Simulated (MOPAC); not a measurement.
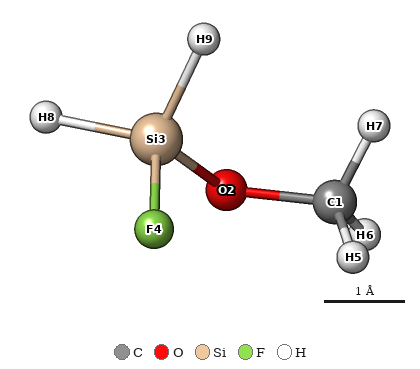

Fig. 1: The structure (ball-and-stick view, seen at a tilt; atoms are numbered from 1 in the order of the input).

# Single-point calculation of CH5FOSi (charge +1)

System: CH5FOSi, charge +1, multiplicity 2.
Method: PM3, unrestricted (MOPAC 23.2.5).

The geometry was optimised with PM3.

What the program printed:
```
MOPAC v23.2.5
PM3 CALCULATION RESULTS

 *  PM3        - The PM3 Hamiltonian to be used
 *  DOUBLET    - SPIN STATE DEFINED AS A DOUBLET
 *
 *
 *
 *                 CHARGE ON SYSTEM = +1
 *
 *
 *
 *  1SCF       - DO 1 SCF AND THEN STOP
 *  THREADS=1  - MULTI-THREADING NOT USED
 *  AUX        - OUTPUT AUXILIARY INFORMATION
 *  DISP       - PRINT DISPERSION AND HYDROGEN BOND ENERGIES
PM3 DOUBLET 1SCF DISP CHARGE=1 AUX(PRECISION=6) THREADS=1

   ATOM   CHEMICAL          X               Y               Z
  NUMBER   SYMBOL      (ANGSTROMS)     (ANGSTROMS)     (ANGSTROMS)

     1       C         -0.24117800  *   1.09411500  *  -0.66160500  *
     2       O         -0.81949900  *  -0.04797100  *  -0.13122800  *
     3      Si          0.21309300  *  -1.12071500  *   0.69588000  *
     4       F          1.13978800  *  -1.80890000  *  -0.41221500  *
     5       H          0.51970900  *   0.85252200  *  -1.41475400  *
     6       H         -1.06351400  *   1.63977200  *  -1.13604600  *
     7       H          0.21337400  *   1.72037600  *   0.11751100  *
     8       H         -0.66318500  *  -2.14601600  *   1.36591300  *
     9       H          1.08202600  *  -0.44302000  *   1.72674400  *

          CARTESIAN COORDINATES

    NO.       ATOM           X           Y           Z

     1         C         -0.2412      1.0941     -0.6616
     2         O         -0.8195     -0.0480     -0.1312
     3        Si          0.2131     -1.1207      0.6959
     4         F          1.1398     -1.8089     -0.4122
     5         H          0.5197      0.8525     -1.4148
     6         H         -1.0635      1.6398     -1.1360
     7         H          0.2134      1.7204      0.1175
     8         H         -0.6632     -2.1460      1.3659
     9         H          1.0820     -0.4430      1.7267

           Empirical Formula: C H5 O Si F  =     9 atoms

      MOLECULAR POINT GROUP   :   C1

 DOUBLET STATE CALCULATION

          UHF CALCULATION, NO. OF ALPHA ELECTRONS =   13
                           NO. OF BETA  ELECTRONS =   12

 -------------------------------------------------------------------------------
 PM3 DOUBLET 1SCF DISP CHARGE=1 AUX(PRECISION=6) THREADS=1

     1SCF WAS SPECIFIED, SO BFGS WAS NOT USED
     SCF FIELD WAS ACHIEVED

                              PM3 CALCULATION

          FINAL HEAT OF FORMATION =         67.23592 KCAL/MOL =     281.31510 KJ/MOL

          TOTAL ENERGY            =     -22948.42437 KCAL/MOL = ELECTRONIC ENERGY + CORE-CORE REPULSION
          ENERGY OF ATOMS         =      23015.66029 KCAL/MOL
                              SUM =         67.23592 KCAL/MOL
          DISPERSION ENERGY       =          0.00000 KCAL/MOL
                              SUM =         67.23592 KCAL/MOL = FINAL HEAT OF FORMATION

          TOTAL ENERGY            =       -995.13787 EV
          ELECTRONIC ENERGY       =      -2521.22780 EV
          CORE-CORE REPULSION     =       1526.08993 EV
          COSMO AREA              =        110.68 SQUARE ANGSTROMS
          COSMO VOLUME            =         98.97 CUBIC ANGSTROMS

          IONIZATION POTENTIAL    =         15.645039 EV
          ALPHA SOMO LUMO (EV)    =        -15.903 -5.784
          BETA  SOMO LUMO (EV)    =        -15.645 -9.103
          NO. OF ALPHA ELECTRONS  =         13
          NO. OF BETA  ELECTRONS  =         12
          MOLECULAR WEIGHT        =         80.1338         POINT GROUP:  C1

          MOLECULAR DIMENSIONS (Angstroms)

            Atom       Atom       Distance
            H     8    H     6     4.55546
            F     4    H     9     2.53829
            H     6    H     9     1.87511

          SCF CALCULATIONS        =          1

          WALL-CLOCK TIME         =      0.023 SECONDS
          COMPUTATION TIME        =      0.019 SECONDS

   ATOM   CHEMICAL          X               Y               Z
  NUMBER   SYMBOL      (ANGSTROMS)     (ANGSTROMS)     (ANGSTROMS)

     1       C         -0.24117800  *   1.09411500  *  -0.66160500  *
     2       O         -0.81949900  *  -0.04797100  *  -0.13122800  *
     3      Si          0.21309300  *  -1.12071500  *   0.69588000  *
     4       F          1.13978800  *  -1.80890000  *  -0.41221500  *
     5       H          0.51970900  *   0.85252200  *  -1.41475400  *
     6       H         -1.06351400  *   1.63977200  *  -1.13604600  *
     7       H          0.21337400  *   1.72037600  *   0.11751100  *
     8       H         -0.66318500  *  -2.14601600  *   1.36591300  *
     9       H          1.08202600  *  -0.44302000  *   1.72674400  *

                             CARTESIAN COORDINATES

   1    C       -0.241178000     1.094115000    -0.661605000
   2    O       -0.819499000    -0.047971000    -0.131228000
   3   Si        0.213093000    -1.120715000     0.695880000
   4    F        1.139788000    -1.808900000    -0.412215000
   5    H        0.519709000     0.852522000    -1.414754000
   6    H       -1.063514000     1.639772000    -1.136046000
   7    H        0.213374000     1.720376000     0.117511000
   8    H       -0.663185000    -2.146016000     1.365913000
   9    H        1.082026000    -0.443020000     1.726744000

           Empirical Formula: C H5 O Si F  =     9 atoms

      MOLECULAR POINT GROUP   :   C1

          ALPHA EIGENVALUES
 -44.94388 -33.15379 -26.57219 -24.68260 -23.66501 -23.08631 -21.37187 -21.03748
 -20.49352 -19.07118 -18.61239 -17.85684 -15.90263  -5.78413  -3.89476  -3.25139
  -2.79338  -2.47757  -2.21316  -1.79835  -1.60649

           BETA EIGENVALUES
 -44.67018 -32.76383 -26.42150 -24.21930 -22.94593 -21.62973 -21.19182 -20.87892
 -20.41738 -18.47362 -17.60328 -15.64504  -9.10349  -5.62315  -3.63057  -3.13171
  -2.63697  -2.35481  -1.89001  -1.61604  -1.58088

              NET ATOMIC CHARGES AND DIPOLE CONTRIBUTIONS

  ATOM NO.   TYPE          CHARGE      No. of ELECS.   s-Pop       p-Pop
    1          C           0.023355        3.9766     1.14782     2.82882
    2          O          -0.039644        6.0396     1.80744     4.23221
    3         Si           1.110040        2.8900     0.86729     2.02267
    4          F          -0.258660        7.2587     1.60027     5.65839
    5          H           0.132598        0.8674     0.86740
    6          H           0.098485        0.9015     0.90152
    7          H           0.149222        0.8508     0.85078
    8          H          -0.115206        1.1152     1.11521
    9          H          -0.100190        1.1002     1.10019
 DIPOLE           X         Y         Z       TOTAL
 POINT-CHG.    -1.026     3.463     1.092     3.774
 HYBRID        -0.048     0.443    -0.475     0.651
 SUM           -1.074     3.906     0.618     4.098

          ATOMIC ORBITAL ELECTRON POPULATIONS

     Atom    s        px        py        pz
    1  C   1.14782   1.01926   0.84128   0.96828
    2  O   1.80744   1.68965   1.29840   1.24416
    3 Si   0.86729   0.66294   0.67252   0.68721
    4  F   1.60027   1.89288   1.91665   1.84886
    5  H   0.86740
    6  H   0.90152
    7  H   0.85078
    8  H   1.11521
    9  H   1.10019

                    (SZ)    =    0.500000
                    (S**2)  =    0.763221

          ATOMIC ORBITAL SPIN POPULATIONS

    Atom   Total    s     px     py     pz
         Atomic
    1  C -0.0321 -0.012 -0.021 -0.006  0.008
    2  O  0.7703  0.002  0.013  0.173  0.582
    3 Si -0.0920 -0.023 -0.008 -0.034 -0.027
    4  F  0.0162  0.006 -0.002  0.001  0.012
    5  H  0.0830  0.083
    6  H  0.0031  0.003
    7  H  0.1146  0.115
    8  H  0.0005  0.000
    9  H  0.1363  0.136

 *                    *
 * JOB ENDED NORMALLY *
 *                    *

 TOTAL JOB TIME:             0.03 SECONDS

 == MOPAC DONE ==
```

The run was set up as follows.

The input (mol.mop):
```
PM3 DOUBLET 1SCF DISP CHARGE=1 AUX(PRECISION=6) THREADS=1


C     -0.241178 +1     1.094115 +1    -0.661605 +1
O     -0.819499 +1    -0.047971 +1    -0.131228 +1
Si     0.213093 +1    -1.120715 +1     0.695880 +1
F      1.139788 +1    -1.808900 +1    -0.412215 +1
H      0.519709 +1     0.852522 +1    -1.414754 +1
H     -1.063514 +1     1.639772 +1    -1.136046 +1
H      0.213374 +1     1.720376 +1     0.117511 +1
H     -0.663185 +1    -2.146016 +1     1.365913 +1
H      1.082026 +1    -0.443020 +1     1.726744 +1
```

Launch command:
```bash
mopac mol.mop
```

Summary:

| quantity | value |
| --- | --- |
| outcome | converged |
| total energy | −36.570642 hartree |
| dispersion energy | 0.000000 hartree |
| heat of formation | 67.24 kcal/mol |
| basis functions | 21 |
| ⟨S²⟩ | 0.763 |
| hardware | 1 thread of Arm Neoverse N1, 54 GiB of memory available, shared host |
| peak memory | 0.086 GiB |

Remarks:

MOPAC's energies along a path are heats of formation.
